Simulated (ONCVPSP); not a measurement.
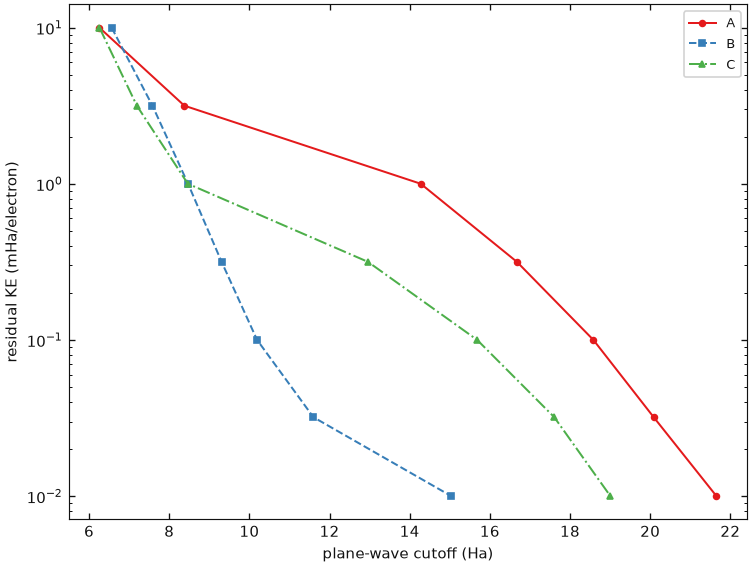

The residual kinetic energy of the 5p wave for 3 variants of one potential.

Base settings:

Input of ONCVPSP 4.0.1:

```
# ATOM AND REFERENCE CONFIGURATION
# atsym  z   nc   nv     iexc    psfile
  Tm 69.00    9    4  -118130      upf
#
#   n    l    f
    1    0    2.00
    2    0    2.00
    2    1    6.00
    3    0    2.00
    3    1    6.00
    3    2   10.00
    4    0    2.00
    4    1    6.00
    4    2   10.00
    4    3   13.00
    5    0    2.00
    5    1    6.00
    6    0    2.00
#
# PSEUDOPOTENTIAL AND OPTIMIZATION
# lmax
    3
#
#   l,   rc,      ep,       ncon, nbas, qcut
    0    2.35    0.00    4    7    5.00
    1    2.10    0.00    4    8    6.90
    2    2.15    0.43    5    8    4.00
    3    1.15    0.00    3    7   17.40
#
# LOCAL POTENTIAL
# lloc, lpopt,  rc(5),   dvloc0
    4    5    1.05    4.00
#
# VANDERBILT-KLEINMAN-BYLANDER PROJECTORs
# l, nproj, debl
    0    2    1.50
    1    2    0.60
    2    2    1.00
    3    2    3.40
#
# MODEL CORE CHARGE
# icmod, fcfact, rcfact
    0    0.00    0.00
#
# LOG DERIVATIVE ANALYSIS
# epsh1, epsh2, depsh
   -3.00    5.00    0.02
#
# OUTPUT GRID
# rlmax, drl
    6.00    0.01
#
# TEST CONFIGURATIONS
# ncnf
    4
# nvcnf
#   n    l    f
    4
    4    3   13.00
    5    0    2.00
    5    1    6.00
    6    0    1.00
#
    4
    4    3   13.00
    5    0    2.00
    5    1    6.00
    6    0    0.00
#
    4
    4    3   12.00
    5    0    2.00
    5    1    6.00
    6    0    0.00
#
    5
    4    3   13.00
    5    0    2.00
    5    1    6.00
    6    0    0.00
    6    1    1.00
#
```

Run as:
```bash
oncvpsp.x < Tm.dat > Tm.out
```

Functional and relativity: Wu-Cohen, scalar-relativistic.

In the p channel the program set the typed energies aside and used -0.990, 0.250 Ha. In the d channel the program set the typed energies aside and used 0.050, 1.050 Ha.

### Match the curves to these variants:
1. base
2. p: rc 1.92
3. all radii scaled by 1.08 (s 2.54, p 2.28, d 2.32, f 1.24 bohr)

A = 2, B = 3, C = 1.

### What did the other tests of these runs give?

A: loose cutoff 111 Ha; bound ghosts flagged none; 1 of 4 tests not solved. B: loose cutoff 101 Ha; bound ghosts flagged none; 1 of 4 tests not solved. C: loose cutoff 111 Ha; bound ghosts flagged none; 1 of 4 tests not solved. The loose cutoff is the first of the cutoffs at which the residual kinetic energy of the hardest occupied pseudo-wave falls to 1 and 0.1 mHa per electron.

Cost: 3 timed runs behind this needed 7.2 to 7.5 s of wall time each, on one thread (processor not recorded).
